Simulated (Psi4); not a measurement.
**CH5BS (BH2(SMe)): CCSD/aug-cc-pVDZ**

What is the energy change on altering one bond length of CH5BS (BH2(SMe)) at CCSD/aug-cc-pVDZ? 

The calculation is run with Psi4 1.11.

## 1. The structure to begin with

CH5BS: 8 atoms, total charge 0, spin state singlet. As SMILES, `[H]B([H])SC`. Geometry: relaxed at GFN2-xTB.

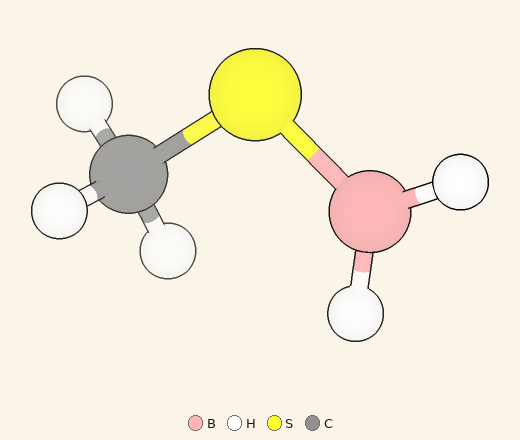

Viewed from a chosen angle; boron pink, hydrogen white, sulfur yellow, carbon grey.

## 2. A single-point energy at CCSD/aug-cc-pVDZ

Input file ch5bs.xyz:

```xyz
8
CH5BS
B      0.504820     1.076520    -1.039970
H      1.392850     1.121670    -0.282150
H      0.461190     1.736030    -2.001130
S     -0.823740    -0.020990    -0.781410
C     -0.431520    -0.855950     0.800170
H      0.641880    -0.891960     0.946010
H     -0.840650    -1.858890     0.749880
H     -0.904820    -0.306430     1.608590
```

Input file run.py:

```python
import numpy as np
from ase.calculators.psi4 import Psi4
from ase.io import read

a = read('ch5bs.xyz')
calc = Psi4(atoms=a, method='ccsd', basis='aug-cc-pVDZ', memory='1600MB', num_threads=1, charge=0, multiplicity=1, label='psi4-calc')
calc.psi4.set_options({'puream': True, 'e_convergence': 1e-09, 'd_convergence': 1e-08, 'scf_type': 'pk', 'num_frozen_docc': 7})
a.calc = calc

print(f'energy: {a.get_potential_energy():.6f} eV')
```

Command:

```sh
python run.py
```

psi4-calc.dat:

```text
=> Loading Basis Set <=

    Name: AUG-CC-PVDZ
    Role: ORBITAL
    Keyword: BASIS

         ---------------------------------------------------------
                                   SCF
                              RHF Reference
                        1 Threads,   1525 MiB Core
         ---------------------------------------------------------

  ==> Geometry <==

    Molecular point group: c1
    Full point group: C1

    Geometry (in Angstrom), charge = 0, multiplicity = 1:

       Center              X                  Y                   Z               Mass
    ------------   -----------------  -----------------  -----------------  -----------------
         B            0.924691100208     1.064722332665    -0.610093344860    11.009305360000
         H            1.812721100208     1.109872332665     0.147726655140     1.007825032230
         H            0.881061100208     1.724232332665    -1.571253344860     1.007825032230
         S           -0.403868899792    -0.032787667335    -0.351533344860    31.972071174400
         C           -0.011648899792    -0.867747667335     1.230046655140    12.000000000000
         H            1.061751100208    -0.903757667335     1.375886655140     1.007825032230
         H           -0.420778899792    -1.870687667335     1.179756655140     1.007825032230
         H           -0.484948899792    -0.318227667335     2.038466655140     1.007825032230

  Running in c1 symmetry.

  Rotational constants: A =      0.71809  B =      0.25996  C =      0.19801 [cm^-1]
  Rotational constants: A =  21527.79171  B =   7793.41493  C =   5936.06328 [MHz]
  Nuclear repulsion =   94.630001507260673

  Charge       = 0
  Multiplicity = 1
  Electrons    = 32
  Nalpha       = 16
  Nbeta        = 16

  ==> Algorithm <==

  SCF Algorithm Type is PK.
  DIIS enabled.
  MOM disabled.
  Fractional occupation disabled.
  Guess Type is SAD.
  Energy threshold   = 1.00e-09
  Density threshold  = 1.00e-08
  Integral threshold = 1.00e-12

  ==> Primary Basis <==

  Basis Set: AUG-CC-PVDZ
    Blend: AUG-CC-PVDZ
    Number of shells: 54
    Number of basis functions: 118
    Number of Cartesian functions: 124
    Spherical Harmonics?: true
    Max angular momentum: 2

  ==> Integral Setup <==

  Using in-core PK algorithm.
   Calculation information:
      Number of atoms:                   8
      Number of AO shells:              54
      Number of primitives:            138
      Number of atomic orbitals:       124
      Number of basis functions:       118

      Integral cutoff                 1.00e-12
      Number of threads:                 1

  Performing in-core PK
  Using 49301462 doubles for integral storage.
  We computed 1101341 shell quartets total.
  Whereas there are 1103355 unique shell quartets.

  ==> DiskJK: Disk-Based J/K Matrices <==

    J tasked:                  Yes
    K tasked:                  Yes
    wK tasked:                  No
    Memory [MiB]:             1144
    Schwarz Cutoff:          1E-12

  Minimum eigenvalue in the overlap matrix is 1.1527452039E-04.
  Reciprocal condition number of the overlap matrix is 1.0932803401E-05.
    Using symmetric orthogonalization.

  ==> Pre-Iterations <==

  SCF Guess: Superposition of Atomic Densities via on-the-fly atomic UHF (no occupation information).

   -------------------------
    Irrep   Nso     Nmo
   -------------------------
     A        118     118
   -------------------------
    Total     118     118
   -------------------------

  ==> Iterations <==

                        Total Energy        Delta E     RMS |[F,P]|

   @RHF iter SAD:  -462.32595664765233   -4.62326e+02   0.00000e+00
   @RHF iter   1:  -462.94396885961248   -6.18012e-01   2.45153e-03 ADIIS/DIIS
   @RHF iter   2:  -463.00217753830265   -5.82087e-02   9.23898e-04 ADIIS/DIIS
   @RHF iter   3:  -463.00993472397204   -7.75719e-03   2.59899e-04 ADIIS/DIIS
   @RHF iter   4:  -463.01116605024652   -1.23133e-03   6.79091e-05 DIIS
   @RHF iter   5:  -463.01126046107981   -9.44108e-05   2.36844e-05 DIIS
   @RHF iter   6:  -463.01127690214292   -1.64411e-05   8.34604e-06 DIIS
   @RHF iter   7:  -463.01127952000417   -2.61786e-06   2.98077e-06 DIIS
   @RHF iter   8:  -463.01127976952819   -2.49524e-07   5.11670e-07 DIIS
   @RHF iter   9:  -463.01127977469588   -5.16769e-09   1.45391e-07 DIIS
   @RHF iter  10:  -463.01127977514216   -4.46278e-10   3.35501e-08 DIIS
   @RHF iter  11:  -463.01127977517035   -2.81943e-11   8.69318e-09 DIIS
  Energy and wave function converged.

  ==> Post-Iterations <==

    Orbital Energies [Eh]
    ---------------------

    Doubly Occupied:

       1A    -91.953891     2A    -11.267276     3A     -8.958889
       4A     -7.616089     5A     -6.640693     6A     -6.639097
       7A     -6.638294     8A     -1.047423     9A     -0.887725
      10A     -0.677351    11A     -0.597302    12A     -0.596278
      13A     -0.540823    14A     -0.481025    15A     -0.427181
      16A     -0.380686

    Virtual:

      17A      0.036038    18A      0.046844    19A      0.047603
      20A      0.051570    21A      0.066104    22A      0.072372
      23A      0.082480    24A      0.107512    25A      0.114318
      26A      0.126692    27A      0.137021    28A      0.146500
      29A      0.150989    30A      0.161743    31A      0.173679
      32A      0.174737    33A      0.185539    34A      0.227014
      35A      0.246540    36A      0.254306    37A      0.263521
      38A      0.292686    39A      0.311971    40A      0.324763
      41A      0.343530    42A      0.352274    43A      0.363976
      44A      0.379870    45A      0.394854    46A      0.413193
      47A      0.426728    48A      0.446254    49A      0.450890
      50A      0.452630    51A      0.475002    52A      0.499312
      53A      0.504497    54A      0.513872    55A      0.527543
      56A      0.544015    57A      0.561271    58A      0.566295
      59A      0.575596    60A      0.595328    61A      0.608227
      62A      0.623368    63A      0.634491    64A      0.638573
      65A      0.665315    66A      0.688710    67A      0.695724
      68A      0.709765    69A      0.714921    70A      0.750355
      71A      0.813224    72A      0.816429    73A      0.896819
      74A      0.923624    75A      1.002597    76A      1.011979
      77A      1.057705    78A      1.072455    79A      1.102186
      80A      1.113355    81A      1.136657    82A      1.151416
      83A      1.160146    84A      1.209663    85A      1.228564
      86A      1.252429    87A      1.287475    88A      1.304753
      89A      1.376296    90A      1.395090    91A      1.428925
      92A      1.440341    93A      1.504617    94A      1.551235
      95A      1.702595    96A      1.731587    97A      1.738877
      98A      1.807233    99A      1.878176   100A      1.884685
     101A      2.055727   102A      2.061445   103A      2.083427
     104A      2.116498   105A      2.181628   106A      2.206874
     107A      2.220093   108A      2.252932   109A      2.288536
     110A      2.429066   111A      2.451061   112A      2.533212
     113A      2.561276   114A      2.740675   115A      2.784026
     116A      2.853103   117A      2.948961   118A      2.982574

    Final Occupation by Irrep:
              A
    DOCC [    16 ]
    NA   [    16 ]
    NB   [    16 ]

  @RHF Final Energy:  -463.01127977517035

   => Energetics <=

    Nuclear Repulsion Energy =             94.6300015072606726
    One-Electron Energy =                -824.5825187839906221
    Two-Electron Energy =                 266.9412375015596126
    Total Energy =                       -463.0112797751703511

Computation Completed

Properties will be evaluated at   0.000000,   0.000000,   0.000000 [a0]

Properties computed using the SCF density matrix

 Multipole Moments:

 ------------------------------------------------------------------------------------
     Multipole            Electronic (a.u.)      Nuclear  (a.u.)        Total (a.u.)
 ------------------------------------------------------------------------------------

 L = 1.  Multiply by 2.5417464519 to convert [e a0] to [Debye]
 Dipole X            :         -1.5926938            1.7791114            0.1864176
 Dipole Y            :          0.9920872           -1.2586433           -0.2665561
 Dipole Z            :         -2.9653821            3.5448673            0.5794851
 Magnitude           :                                                    0.6645349

 ------------------------------------------------------------------------------------

	total time  =         11 seconds =       0.18 minutes
 MINTS: Wrapper to libmints.

   Calculation information:
      Number of threads:                 1
      Number of atoms:                   8
      Number of AO shells:              54
      Number of SO shells:              54
      Number of primitives:            138
      Number of atomic orbitals:       124
      Number of basis functions:       118

      Number of irreps:                  1
      Integral cutoff                 1.00e-12
      Number of functions per irrep: [ 118 ]

 OEINTS: Overlap, kinetic, potential, dipole, and quadrupole integrals
         stored in file 35.

      Computing two-electron integrals...done
      Computed 24416152 non-zero two-electron integrals.
        Stored in file 33.

	Wfn Parameters:
	--------------------
	Wavefunction         = CCSD
	Number of irreps     = 1
	Number of MOs        = 118
	Number of active MOs = 111
	AO-Basis             = NONE
	Semicanonical        = false
	Reference            = RHF
	Print Level          = 1

	IRREP	# MOs	# FZDC	# DOCC	# SOCC	# VIRT	# FZVR
	-----	-----	------	------	------	------	------
	 A	   118	    7	    9	    0	    102	    0
	Transforming integrals...
	IWL integrals will be deleted.
	(OO|OO)...
	Presorting SO-basis two-electron integrals.
	Sorting File: SO Ints (nn|nn) nbuckets = 1
	Constructing frozen core operators
	Starting first half-transformation.
	Sorting half-transformed integrals.
	First half integral transformation complete.
	Starting second half-transformation.
	Two-electron integral transformation complete.
	(OO|OV)...
	Starting second half-transformation.
	Two-electron integral transformation complete.
	(OO|VV)...
	Starting second half-transformation.
	Two-electron integral transformation complete.
	(OV|OO)...
	Starting first half-transformation.
	Sorting half-transformed integrals.
	First half integral transformation complete.
	Starting second half-transformation.
	Two-electron integral transformation complete.
	(OV|OV)...
	Starting second half-transformation.
	Two-electron integral transformation complete.
	(OV|VV)...
	Starting second half-transformation.
	Two-electron integral transformation complete.
	(VV|OO)...
	Starting first half-transformation.
	Sorting half-transformed integrals.
	First half integral transformation complete.
	Starting second half-transformation.
	Two-electron integral transformation complete.
	(VV|OV)...
	Starting second half-transformation.
	Two-electron integral transformation complete.
	(VV|VV)...
	Starting second half-transformation.
	Two-electron integral transformation complete.
	Frozen core energy     =   -502.04586700664242

	Size of irrep 0 of <ab|cd> integrals:    108.243 (MW) /    865.946 (MB)
	Total:                                   108.243 (MW) /    865.946 (MB)

	Size of irrep 0 of <ia|bc> integrals:      9.551 (MW) /     76.407 (MB)
	Total:                                     9.551 (MW) /     76.407 (MB)

	Size of irrep 0 of tijab amplitudes:       0.843 (MW) /      6.742 (MB)
	Total:                                     0.843 (MW) /      6.742 (MB)

	Nuclear Rep. energy          =     94.63000150726067
	SCF energy                   =   -463.01127977517035
	One-electron energy          =    -99.91924144233317
	Two-electron energy          =     44.32382716654314
	Reference energy             =   -463.01127977517177

	total time  =         17 seconds =       0.28 minutes
            **************************
            *                        *
            *        CCENERGY        *
            *                        *
            **************************

    Nuclear Rep. energy (wfn)     =   94.630001507260673
    SCF energy          (wfn)     = -463.011279775170351
    Reference energy    (file100) = -463.011279775171772

    Input parameters:
    -----------------
    Wave function   =     CCSD
    Reference wfn   =     RHF
    Brueckner       =     No
    Memory (Mbytes) =     1600.0
    Maxiter         =     50
    R_Convergence   =     1.0e-07
    E_Convergence   =     1.0e-09
    Restart         =     Yes
    DIIS            =     Yes
    AO Basis        =     NONE
    ABCD            =     NEW
    Cache Level     =     2
    Cache Type      =     LOW
    Print Level     =     1
    Num. of threads =     1
    # Amps to Print =     10
    Print MP2 Amps? =     No
    Analyze T2 Amps =     No
    Print Pair Ener =     No
    Local CC        =     No
    SCS-MP2         =     False
    SCSN-MP2        =     False
    SCS-CCSD        =     False

MP2 correlation energy -0.3845697385829418
                Solving CC Amplitude Equations
                ------------------------------
  Iter             Energy              RMS        T1Diag      D1Diag    New D1Diag    D2Diag
  ----     ---------------------    ---------   ----------  ----------  ----------   --------
     0        -0.384569738582942    0.000e+00    0.000000    0.000000    0.000000    0.139513
     1        -0.415432645263192    6.779e-02    0.009025    0.027621    0.027621    0.149518
     2        -0.428141310964981    2.247e-02    0.011006    0.034493    0.034493    0.157772
     3        -0.429896315984606    9.413e-03    0.012922    0.042563    0.042563    0.159513
     4        -0.429869485446893    3.725e-03    0.013928    0.047228    0.047228    0.160651
     5        -0.429903420645427    1.518e-03    0.014393    0.049581    0.049581    0.160973
     6        -0.429894619322357    4.688e-04    0.014522    0.050255    0.050255    0.161026
     7        -0.429891547293248    1.232e-04    0.014536    0.050346    0.050346    0.161030
     8        -0.429892166449826    4.103e-05    0.014542    0.050381    0.050381    0.161033
     9        -0.429891705221541    1.056e-05    0.014542    0.050383    0.050383    0.161033
    10        -0.429891518710184    3.283e-06    0.014542    0.050384    0.050384    0.161033
    11        -0.429891585029517    1.176e-06    0.014542    0.050384    0.050384    0.161033
    12        -0.429891589473875    4.311e-07    0.014542    0.050384    0.050384    0.161033
    13        -0.429891607398089    1.679e-07    0.014542    0.050384    0.050384    0.161033
    14        -0.429891610860156    5.821e-08    0.014542    0.050384    0.050384    0.161033
    15        -0.429891610444818    2.426e-08    0.014542    0.050384    0.050384    0.161033
    16        -0.429891610188250    1.094e-08    0.014542    0.050384    0.050384    0.161033

    Iterations converged.

    Largest TIA Amplitudes:
              8   8        -0.0300834241
              8   1         0.0186474274
              8   4        -0.0166759504
              8   9         0.0157748867
              8  12        -0.0112158940
              8  10         0.0086823060
              8  42        -0.0073164282
              8  35         0.0072302719
              8  11        -0.0071432225
              8   3         0.0071242317

    Largest TIjAb Amplitudes:
      8   8   8   8        -0.0230937657
      5   5  17  17        -0.0161600791
      2   2   8   8        -0.0138688121
      7   7  24  24        -0.0131895916
      8   8   1   8         0.0128189435
      8   8   8   1         0.0128189435
      6   6  22  22        -0.0117118793
      8   8   8   9         0.0116417912
      8   8   9   8         0.0116417912
      8   8  17  17        -0.0115968376

    SCF energy       (wfn)                    = -463.011279775170351
    Reference energy (file100)                = -463.011279775171772

    Opposite-spin MP2 correlation energy      =   -0.299339330964109
    Same-spin MP2 correlation energy          =   -0.085230407618833
    Singles MP2 correlation energy            =   -0.000000000000000
    MP2 correlation energy                    =   -0.384569738582942
      * MP2 total energy                      = -463.395849513754740

    Opposite-spin CCSD correlation energy     =   -0.348255419390090
    Same-spin CCSD correlation energy         =   -0.081636190798161
    Singles CCSD correlation energy           =    0.000000000000000
    CCSD correlation energy                   =   -0.429891610188250
      * CCSD total energy                     = -463.441171385360008
```

The script printed:

```text
energy: -12610.876614 eV
```

Run time: 68 s. Hardware: 1 thread of Intel Xeon Platinum 8259CL at 2.50GHz (Skylake/Cascade Lake), shared host; peak memory 1.5 GiB.

(Continued in part 2 of 2.)
